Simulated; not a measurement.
# Where in k electrons pass: Co/C/Co

Electrons pass Co/C/Co along the stacking direction (PBE). Each point is one wave vector in the plane, which is kept on the way through; each spin is counted by itself, at the Fermi level. The mesh has 18 × 18 points. The parts are Co hcp (0001), C diamond (111) and Co hcp (0001). To fit on one net, parts of the stack are strained in the plane by up to 1.4 %. The barrier has eight atomic layers.

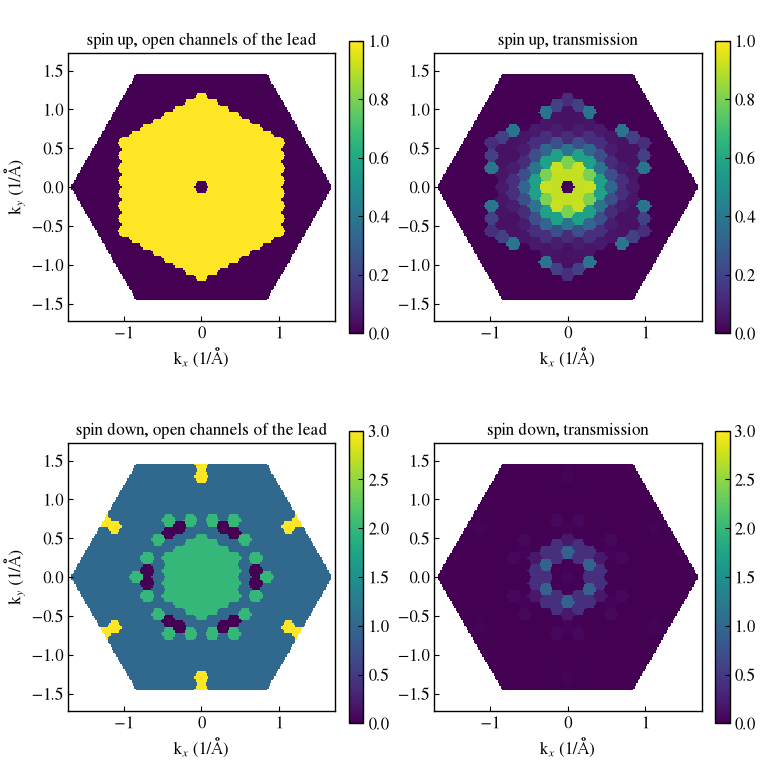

Averaged over the zone for spin up the lead offers 0.52 channels a cell and 0.13 passes, 26 %. Over 48 % of the zone the lead has no channel at this energy, so nothing can pass there. Averaged over the zone for spin down the lead offers 1.19 channels a cell and 0.050 passes, 4.2 %. Over 4 % of the zone the lead has no channel at this energy, so nothing can pass there. PBE makes the gap of a barrier too small, which as a rule lets too much through.

Unless a measurement is named, the values are calculated.

Measured cost: 7.2 min on 4 threads of AMD EPYC 9R14 (Zen 4), shared host (SCF, transmission and DOS, PBE, spin-polarised, Co13C4, 34 atoms, k-mesh 12×12×1, cutoff 420 eV).
